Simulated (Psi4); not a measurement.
# Run report: SnH$_{3}$O, energy and gradient calculation

- system: SnH$_{3}$O, multiplicity 2
- method: TPSSh/def2-TZVP, UKS, core potentials def2 (Psi4 1.11)

The geometry comes from this level: PBE0-D4/def2-TZVP.

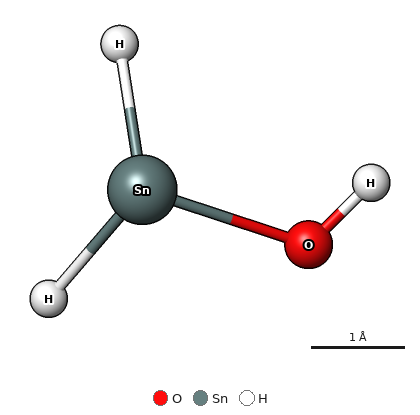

Fig. 1: The structure as given in the input (ball-and-stick view, seen at a tilt). Sticks mark near contacts.

Input file (calc.py):
```python
import psi4

psi4.set_memory(1600000000)
psi4.set_num_threads(1)
psi4.core.set_output_file('h3osn.out', False)

molecule = psi4.geometry("""
0 2
O      0.707400    -0.732900     0.861900
Sn     0.104500     0.308800    -0.705500
H      0.368600    -1.631300     0.873200
H     -1.606800     0.061300    -0.845900
H      0.476300     1.920400    -0.224900
units angstrom
symmetry c1
""")

psi4.set_options({
    'basis': 'def2-TZVP',
    'reference': 'uks',
    'scf_type': 'df',
    'scf_initial_accelerator': 'ediis',
})

energy_value = psi4.gradient("TPSSH", molecule=molecule)
print('gradient / Eh bohr^-1')
print(energy_value.np.round(6))
```

Hardware: 1 thread of Intel Xeon (Sapphire Rapids), 16 GiB of memory available, shared host.

Launched with:
```bash
python calc.py
```

Log:
```
gradient() will perform analytic gradient computation.

   => Loading Basis Set <=

    Name: DEF2-TZVP
    Role: ORBITAL
    Keyword: BASIS

    !!!  WARNING: ECP capability is in beta. Please check occupations closely.  !!!

         ---------------------------------------------------------
                                   SCF
                              UKS Reference
                        1 Threads,   1525 MiB Core
         ---------------------------------------------------------

  ==> Geometry <==

    Molecular point group: c1
    Full point group: C1

    Geometry (in Angstrom), charge = 0, multiplicity = 2:

       Center              X                  Y                   Z               Mass
    ------------   -----------------  -----------------  -----------------  -----------------
         O            0.541285527289    -0.917582980265     1.373013088979    15.994914619570
         SN          -0.061614472711     0.124117019735    -0.194386911021   119.902201630000
         H            0.202485527289    -1.815982980265     1.384313088979     1.007825032230
         H           -1.772914472711    -0.123382980265    -0.334786911021     1.007825032230
         H            0.310185527289     1.735717019735     0.286213088979     1.007825032230

  Running in c1 symmetry.

  Rotational constants: A =      2.67220  B =      0.27124  C =      0.25762 [cm^-1]
  Rotational constants: A =  80110.45078  B =   8131.61568  C =   7723.16888 [MHz]
  Nuclear repulsion =   73.023538425356065

  Charge       = 0
  Multiplicity = 2
  Electrons    = 33
  Nalpha       = 17
  Nbeta        = 16

  ==> Algorithm <==

  SCF Algorithm Type is DF.
  DIIS enabled.
  MOM disabled.
  Fractional occupation disabled.
  Guess Type is SAD.
  Energy threshold   = 1.00e-08
  Density threshold  = 1.00e-08
  Integral threshold = 1.00e-12

  ==> Primary Basis <==

  Basis Set: DEF2-TZVP
    Blend: DEF2-TZVP
    Number of shells: 39
    Number of basis functions: 99
    Number of Cartesian functions: 113
    Spherical Harmonics?: true
    Max angular momentum: 3

  Core potential: DEF2-TZVP
    Number of shells: 4
    Number of ECP primitives: 18
    Number of ECP core electrons: 28
    Max angular momentum: 3

  ==> DFT Potential <==

   => LibXC <=

    Version 7.1.2

   => Composite Functional: TPSSH <=

    TPSSh Hyb-GGA Exchange-Correlation Functional

    Deriv               =              1
    GGA                 =           TRUE
    Meta                =           TRUE

    Exchange Hybrid     =           TRUE
    MP2 Hybrid          =          FALSE

   => Exchange Functionals <=

    0.9000   Tao, Perdew, Staroverov & Scuseria

   => Exact (HF) Exchange <=

    0.1000               HF

   => Correlation Functionals <=

    1.0000   Tao, Perdew, Staroverov & Scuseria

   => LibXC Density Thresholds  <==

    XC_HYB_MGGA_XC_TPSSH:  1.00E-15

   => Molecular Quadrature <=

    Radial Scheme          =       TREUTLER
    Pruning Scheme         =           NONE
    Nuclear Scheme         =       TREUTLER

    Blocking Scheme        =         OCTREE
    BS radius alpha        =              1
    Pruning alpha          =              1
    Radial Points          =             75
    Spherical Points       =            302
    Total Points           =         109528
    Total Blocks           =            888
    Max Points             =            255
    Max Functions          =             99
    Weights Tolerance      =       1.00E-15

   => Loading Basis Set <=

    Name: (DEF2-TZVP AUX)
    Role: JKFIT
    Keyword: DF_BASIS_SCF

  ==> Integral Setup <==

  DFHelper Memory: AOs need 0.029 GiB; user supplied 0.477 GiB.
  SCF_SUBTYPE=INCORE selected. In-core MEM_DF algorithm will be used.
  Using in-core AOs.

  ==> MemDFJK: Density-Fitted J/K Matrices <==

    J tasked:                   Yes
    K tasked:                   Yes
    wK tasked:                   No
    Memory [MiB]:               488
    Algorithm:                 Core
    Schwarz Cutoff:           1E-12
    Mask sparsity (%):       0.3061
    Fitting Condition:        1E-10

   => Auxiliary Basis Set <=

  Basis Set: (DEF2-TZVP AUX)
    Blend: DEF2-UNIVERSAL-JKFIT
    Number of shells: 89
    Number of basis functions: 349
    Number of Cartesian functions: 462
    Spherical Harmonics?: true
    Max angular momentum: 5

  Cached 100.0% of DFT collocation blocks in 0.640 [GiB].

  Minimum eigenvalue in the overlap matrix is 3.7891319794E-03.
  Reciprocal condition number of the overlap matrix is 7.2898746883E-04.
    Using symmetric orthogonalization.

  ==> Pre-Iterations <==

  SCF Guess: Superposition of Atomic Densities via on-the-fly atomic UHF (no occupation information).

 WARNING: Atomic UHF is not converging! Try casting from a smaller basis or call Rob at CCMST.
   -------------------------
    Irrep   Nso     Nmo
   -------------------------
     A         99      99
   -------------------------
    Total      99      99
   -------------------------

  ==> Iterations <==

                           Total Energy        Delta E     RMS |[F,P]|

   @DF-UKS iter SAD:  -289.76482156135052   -2.89765e+02   0.00000e+00
   @DF-UKS iter   1:  -290.88058807198428   -1.11577e+00   9.95944e-03 DIIS/EDIIS
   @DF-UKS iter   2:  -288.29126426330782    2.58932e+00   2.28812e-02 DIIS/EDIIS
   @DF-UKS iter   3:  -291.18173244557732   -2.89047e+00   4.20017e-03 DIIS/EDIIS
   @DF-UKS iter   4:  -291.24802293008315   -6.62905e-02   1.59524e-03 DIIS/EDIIS
   @DF-UKS iter   5:  -291.25518247417187   -7.15954e-03   3.49965e-04 DIIS/EDIIS
   @DF-UKS iter   6:  -291.25568494228685   -5.02468e-04   1.53064e-04 DIIS/EDIIS
   @DF-UKS iter   7:  -291.25577984225907   -9.49000e-05   2.68669e-05 DIIS
   @DF-UKS iter   8:  -291.25578303507717   -3.19282e-06   5.15468e-06 DIIS
   @DF-UKS iter   9:  -291.25578322087404   -1.85797e-07   1.39729e-06 DIIS
   @DF-UKS iter  10:  -291.25578324300722   -2.21332e-08   5.83324e-07 DIIS
   @DF-UKS iter  11:  -291.25578324572723   -2.72001e-09   2.58518e-07 DIIS
   @DF-UKS iter  12:  -291.25578324620591   -4.78678e-10   6.27618e-08 DIIS
   @DF-UKS iter  13:  -291.25578324625360   -4.76916e-11   2.09295e-08 DIIS
   @DF-UKS iter  14:  -291.25578324625798   -4.37694e-12   7.03157e-09 DIIS
  Energy and wave function converged.

  ==> Post-Iterations <==

   Electrons on quadrature grid:
      Nalpha   =   17.0000033077 ; deviation = 3.308e-06
      Nbeta    =   16.0000031775 ; deviation = 3.177e-06
      Ntotal   =   33.0000064851 ; deviation = 6.485e-06

   @Spin Contamination Metric:   2.595482320E-03
   @S^2 Expected:                7.500000000E-01
   @S^2 Observed:                7.525954823E-01
   @S   Expected:                5.000000000E-01
   @S   Observed:                5.000000000E-01

    Orbital Energies [Eh]
    ---------------------

    Alpha Occupied:

       1A    -19.046278     2A     -5.028515     3A     -3.384183
       4A     -3.381068     5A     -3.379330     6A     -1.011461
       7A     -0.989419     8A     -0.989086     9A     -0.986078
      10A     -0.985637    11A     -0.928172    12A     -0.507030
      13A     -0.423310    14A     -0.334917    15A     -0.319599
      16A     -0.295208    17A     -0.206435

    Alpha Virtual:

      18A     -0.034329    19A      0.014038    20A      0.024150
      21A      0.067938    22A      0.089870    23A      0.091141
      24A      0.123986    25A      0.157394    26A      0.182425
      27A      0.192907    28A      0.238760    29A      0.288419
      30A      0.326656    31A      0.345891    32A      0.384108
      33A      0.437566    34A      0.514044    35A      0.524068
      36A      0.606233    37A      0.651247    38A      0.665951
      39A      0.668597    40A      0.673896    41A      0.691322
      42A      0.740141    43A      0.755564    44A      0.785221
      45A      0.883322    46A      0.930062    47A      0.954975
      48A      1.070318    49A      1.074581    50A      1.084234
      51A      1.143479    52A      1.158734    53A      1.292661
      54A      1.482473    55A      1.627583    56A      1.630472
      57A      1.699065    58A      1.716437    59A      1.726115
      60A      1.759387    61A      1.876262    62A      2.092907
      63A      2.107814    64A      2.139353    65A      2.212006
      66A      2.259377    67A      2.297577    68A      2.321651
      69A      2.344488    70A      2.357001    71A      2.388993
      72A      2.415928    73A      2.439105    74A      2.647522
      75A      2.647912    76A      2.680478    77A      2.828045
      78A      2.850816    79A      3.130523    80A      3.500944
      81A      3.801766    82A      5.167277    83A      5.181265
      84A      5.217332    85A      5.239533    86A      5.446960
      87A      5.483892    88A      6.202107    89A      6.343337
      90A      6.433516    91A      6.442812    92A      6.724273
      93A      7.039659    94A     36.213997    95A     36.794295
      96A     36.865786    97A     36.937023    98A     43.448718
      99A    113.536678

    Beta Occupied:

       1A    -19.042749     2A     -5.026893     3A     -3.380616
       4A     -3.380361     5A     -3.378888     6A     -1.007741
       7A     -0.986077     8A     -0.984200     9A     -0.982998
      10A     -0.982787    11A     -0.921746    12A     -0.494797
      13A     -0.413565    14A     -0.321674    15A     -0.300736
      16A     -0.285473

    Beta Virtual:

      17A     -0.132926    18A     -0.023745    19A      0.025804
      20A      0.043890    21A      0.074687    22A      0.097325
      23A      0.105014    24A      0.136981    25A      0.169147
      26A      0.191296    27A      0.211924    28A      0.250990
      29A      0.300600    30A      0.336027    31A      0.356711
      32A      0.394679    33A      0.444644    34A      0.521042
      35A      0.527669    36A      0.612188    37A      0.664648
      38A      0.673340    39A      0.687759    40A      0.690532
      41A      0.705459    42A      0.748757    43A      0.773395
      44A      0.794647    45A      0.897050    46A      0.948272
      47A      0.973193    48A      1.083320    49A      1.086157
      50A      1.100911    51A      1.159088    52A      1.169154
      53A      1.296804    54A      1.486307    55A      1.636282
      56A      1.647675    57A      1.713247    58A      1.734430
      59A      1.743339    60A      1.769974    61A      1.883066
      62A      2.096822    63A      2.116638    64A      2.151245
      65A      2.220753    66A      2.268313    67A      2.302407
      68A      2.328653    69A      2.349537    70A      2.362586
      71A      2.393306    72A      2.422588    73A      2.446241
      74A      2.653424    75A      2.659547    76A      2.695552
      77A      2.842234    78A      2.870436    79A      3.137914
      80A      3.510613    81A      3.806262    82A      5.174276
      83A      5.188433    84A      5.225210    85A      5.247121
      86A      5.453995    87A      5.489509    88A      6.210317
      89A      6.354198    90A      6.443913    91A      6.452979
      92A      6.732952    93A      7.046652    94A     36.214559
      95A     36.797186    96A     36.865809    97A     36.937606
      98A     43.452732    99A    113.536921

    Final Occupation by Irrep:
              A
    DOCC [    16 ]
    SOCC [     1 ]
    NA   [    17 ]
    NB   [    16 ]

  @DF-UKS Final Energy:  -291.25578324625798

   => Energetics <=

    Nuclear Repulsion Energy =             73.0235384253560653
    One-Electron Energy =                -627.3964805481372196
    Two-Electron Energy =                 288.1626353568740342
    DFT Exchange-Correlation Energy =     -25.0454764803508425
    Empirical Dispersion Energy =           0.0000000000000000
    VV10 Nonlocal Energy =                  0.0000000000000000
    Total Energy =                       -291.2557832462579768

  UHF NO Occupations:
  HONO-2 :   15  A 1.9997469
  HONO-1 :   16  A 1.9993295
  HONO-0 :   17  A 1.0000000
  LUNO+0 :   18  A 0.0006705
  LUNO+1 :   19  A 0.0002531
  LUNO+2 :   20  A 0.0001919
  LUNO+3 :   21  A 0.0000881

Computation Completed

Properties will be evaluated at   0.000000,   0.000000,   0.000000 [a0]

Properties computed using the SCF density matrix

 Multipole Moments:

 ------------------------------------------------------------------------------------
     Multipole            Electronic (a.u.)      Nuclear  (a.u.)        Total (a.u.)
 ------------------------------------------------------------------------------------

 L = 1.  Multiply by 2.5417464519 to convert [e a0] to [Debye]
 Dipole X            :         -3.5253812            3.2399778           -0.2854034
 Dipole Y            :          8.8398183           -9.0966471           -0.2568288
 Dipole Z            :        -15.7204246           15.1996945           -0.5207301
 Magnitude           :                                                    0.6469745

 ------------------------------------------------------------------------------------

	total time  =         19 seconds =       0.32 minutes

         ------------------------------------------------------------
                                   SCF GRAD
         ------------------------------------------------------------

  ==> Geometry <==

    Molecular point group: c1
    Full point group: C1

    Geometry (in Angstrom), charge = 0, multiplicity = 2:

       Center              X                  Y                   Z               Mass
    ------------   -----------------  -----------------  -----------------  -----------------
         O            0.541285527289    -0.917582980265     1.373013088979    15.994914619570
         SN          -0.061614472711     0.124117019735    -0.194386911021   119.902201630000
         H            0.202485527289    -1.815982980265     1.384313088979     1.007825032230
         H           -1.772914472711    -0.123382980265    -0.334786911021     1.007825032230
         H            0.310185527289     1.735717019735     0.286213088979     1.007825032230

  Nuclear repulsion =   73.023538425356065

  ==> Basis Set <==

  Basis Set: DEF2-TZVP
    Blend: DEF2-TZVP
    Number of shells: 39
    Number of basis functions: 99
    Number of Cartesian functions: 113
    Spherical Harmonics?: true
    Max angular momentum: 3

  Core potential: DEF2-TZVP
    Number of shells: 4
    Number of ECP primitives: 18
    Number of ECP core electrons: 28
    Max angular momentum: 3

  ==> DFJKGrad: Density-Fitted SCF Gradients <==

    Gradient:                    1
    J tasked:                  Yes
    K tasked:                  Yes
    wK tasked:                  No
    Integrals threads:           1
    Memory [MiB]:             1144
    Schwarz Cutoff:          1E-12
    Fitting Condition:       1E-10

   => Auxiliary Basis Set <=

  Basis Set: (DEF2-TZVP AUX)
    Blend: DEF2-UNIVERSAL-JKFIT
    Number of shells: 89
    Number of basis functions: 349
    Number of Cartesian functions: 462
    Spherical Harmonics?: true
    Max angular momentum: 5

  ==> DFT Potential <==

   => LibXC <=

    Version 7.1.2

   => Composite Functional: TPSSH <=

    TPSSh Hyb-GGA Exchange-Correlation Functional

    Deriv               =              1
    GGA                 =           TRUE
    Meta                =           TRUE

    Exchange Hybrid     =           TRUE
    MP2 Hybrid          =          FALSE

   => Exchange Functionals <=

    0.9000   Tao, Perdew, Staroverov & Scuseria

   => Exact (HF) Exchange <=

    0.1000               HF

   => Correlation Functionals <=

    1.0000   Tao, Perdew, Staroverov & Scuseria

   => LibXC Density Thresholds  <==

    XC_HYB_MGGA_XC_TPSSH:  1.00E-15

   => Molecular Quadrature <=

    Radial Scheme          =       TREUTLER
    Pruning Scheme         =           NONE
    Nuclear Scheme         =       TREUTLER

    Blocking Scheme        =         OCTREE
    BS radius alpha        =              1
    Pruning alpha          =              1
    Radial Points          =             75
    Spherical Points       =            302
    Total Points           =         109528
    Total Blocks           =            888
    Max Points             =            255
    Max Functions          =             99
    Weights Tolerance      =       1.00E-15

  -Total Gradient:
     Atom            X                  Y                   Z
    ------   -----------------  -----------------  -----------------
       1       -0.003181634145    -0.002735395456    -0.003665211661
       2        0.000050982089    -0.001077815785     0.004474193522
       3        0.001870866831     0.004775188475    -0.000046809995
       4        0.001217182995    -0.000114007720    -0.000135758987
       5        0.000058616866    -0.000895572728    -0.000625854213

	total time  =          3 seconds =       0.05 minutes
```

Standard output:
```
gradient / Eh bohr^-1
[[-3.182e-03 -2.735e-03 -3.665e-03]
 [ 5.100e-05 -1.078e-03  4.474e-03]
 [ 1.871e-03  4.775e-03 -4.700e-05]
 [ 1.217e-03 -1.140e-04 -1.360e-04]
 [ 5.900e-05 -8.960e-04 -6.260e-04]]
```

Results in brief:

| quantity | value |
| --- | --- |
| outcome | converged |
| total energy | −291.255783 hartree |
| basis functions | 99 |
| largest force | 0.286 eV/Å |
| ⟨S²⟩ | 0.753 |
| dipole moment | 1.64 D |
| wall time | 23 s |
| peak memory | 0.89 GiB |
